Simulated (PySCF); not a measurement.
**B3H5N3S (SMILES [S]B1NBNBN1) (doublet): density, localisation and related maps**

Input file:

```
{"job": {"kind": "epr"}, "charge": 0, "multiplicity": 2}
N      1.226940    -0.620017     0.177713
B      0.103332    -1.463622    -0.070299
N     -1.167403    -0.842428    -0.249976
B     -1.343771     0.571308    -0.188668
N     -0.191645     1.374680     0.061314
B      1.107602     0.804273     0.248927
S      2.559275     1.857234     0.568019
H      2.131163    -1.054620     0.305239
H      0.232927    -2.664353    -0.124773
H     -1.974178    -1.425943    -0.425577
H     -2.429926     1.079457    -0.342302
H     -0.309958     2.378020     0.106608
```

Launched as:

```sh
OMP_NUM_THREADS=1 python cluster_run.py task.json out
```

Geometry: PBE0-D3(BJ)/def2-SVP.

Level of theory: UKS B3LYP, IGLO-III on B N S, pcH-1 on H, non-relativistic, mean-field spin-orbit, GIAO in PySCF 2.14.0, density-fitted response routines.

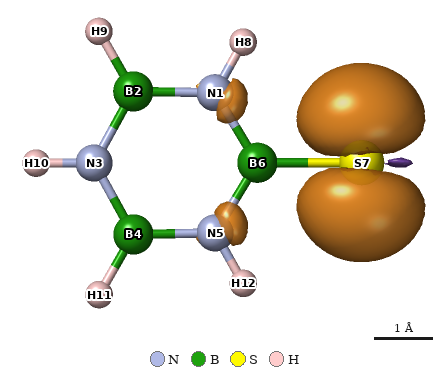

Figure 1. Isosurfaces of the spin density (α minus β) at +0.02 (orange) and −0.02 e/Å³ (purple), seen across its widest extent.

**Which atoms carry the spin?**

The unpaired spin (1 electron) lies mostly on S7 (about 0.9), in electrons by Hirshfeld's partition.

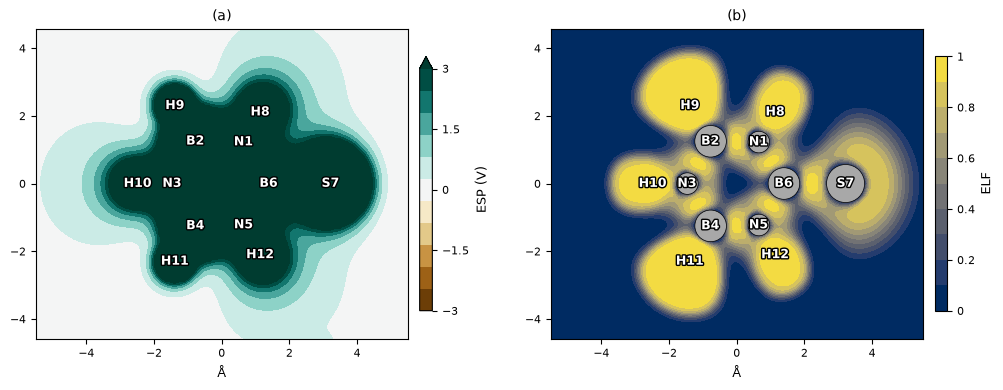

Figure 2. (a) molecular electrostatic potential; (b) electron localisation function on the molecular plane. Grey discs cover the atomic cores in the ELF map.

**Describe what can be read from this map.**

The plane passes through N, B, S and H nuclei.
B–N (1.43 Å): the ELF peaks at about 0.95 between the atoms; a short, strongly polar bond.
B–S (1.82 Å): the ELF peaks at about 0.95 between the atoms, as expected for a shared electron pair.
N–H (1.01 Å): the ELF climbs to about 1 towards the hydrogen, as it does in any bond to H: an ordinary covalent bond to hydrogen.
B–H (1.21 Å): the ELF climbs to about 1 towards the hydrogen (an ordinary covalent bond to hydrogen).
The ELF also peaks beside S7, away from the bonds: non-bonding electrons, paired or unpaired.
The potential has no marked negative region in this plane.

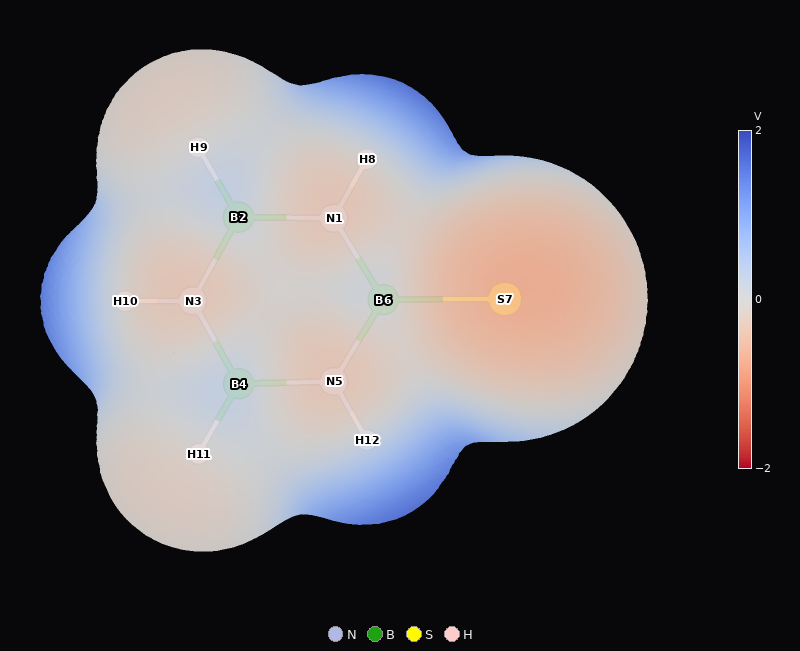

Figure 3. The molecular electrostatic potential painted on the density surface at 0.001 e/bohr³, seen across its widest extent; red is negative and blue positive.

**Which sites attract a positive test charge, and which a negative one?**

A positive charge is drawn to the negative regions and a negative charge to the positive ones. The most negative region (about −0.7 V, or −16 kcal/mol for a unit charge) lies over S7, the most positive (about +1.5 V, or +35 kcal/mol for a unit charge) over H8, H10 and H12.

Run time: the PySCF run behind this (12 atoms in its input) needed 85 s of wall time on one thread of Arm Neoverse V1, with a peak memory of 1 GiB. The host was shared with other jobs.
